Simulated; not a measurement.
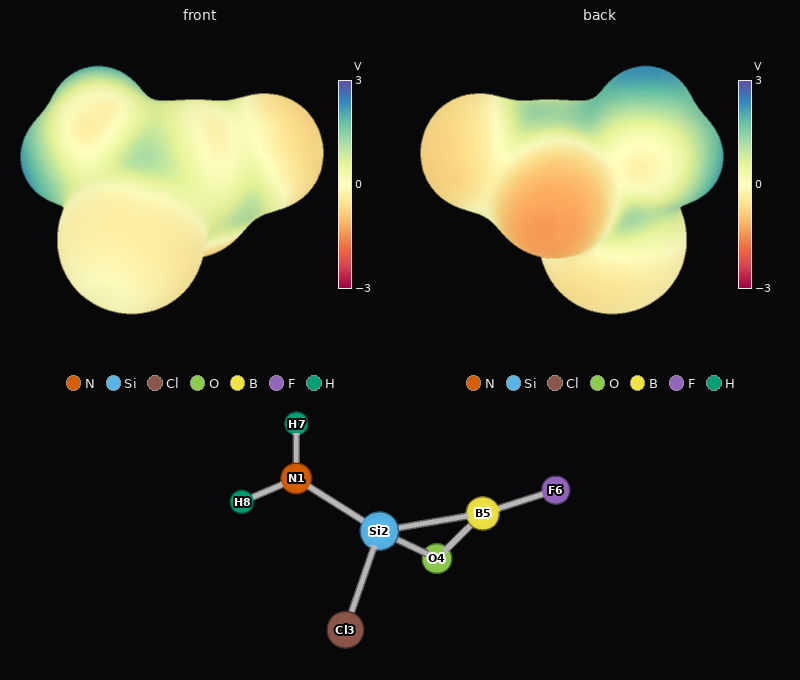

The picture shows: BClFH2NOSi. The electrostatic potential painted on the density surface at 0.002 e/bohr³, seen from the front and from behind; red is negative and blue positive. The bare structure is drawn below in the same view.

Theory: RKS PBE0-D4/def2-SVP.

The calculation's input:

```
crystal:
  periodic: [false, false, false]
  atoms:
    - { symbol: "N", position_ang: [-0.622, -1.42, 0.5164] }
    - { symbol: Si, position_ang: [0.5434, -0.0708, 0.3987] }
    - { symbol: Cl, position_ang: [2.4823, -0.5836, 0.8782] }
    - { symbol: O, position_ang: [0.6177, 0.5432, -1.1665] }
    - { symbol: B, position_ang: [0.0407, 1.6779, -0.4293] }
    - { symbol: F, position_ang: [-0.9521, 2.7437, -0.2836] }
    - { symbol: H, position_ang: [-1.08966, -1.25459, 1.48171] }
    - { symbol: H, position_ang: [-0.05857, -2.26321, 0.62209] }
basis:
  gaussian: { orbitals: def2-SVP }
hamiltonian:
  xc: pbe0
  dispersion: d4
relax:
  f_tol: 0.015
  max_steps: 40
output:
  orbitals: {}
```

Command:

```sh
dft run input.yaml --threads 2 --pin off --max-ram 3072MiB --backend cpu --events-out ev --progress --plain --runs-dir out
```

The fields are those of the relaxed geometry.

> Where is the surface potential most negative and most positive?

The most negative region (about −1.3 V, or −30 kcal/mol for a unit charge) lies over O4, the most positive (about +2.2 V, or +51 kcal/mol for a unit charge) over H7. O4 is a likely acceptor of a hydrogen bond.

The PBE0-D4/def2-SVP relaxation behind this (8 atoms in its input) took 42 s of wall time on 2 threads of AMD EPYC 7R13 (Zen 3), with a peak memory of 0.25 GiB. The host was shared, so the time is rough. The program was a development build.
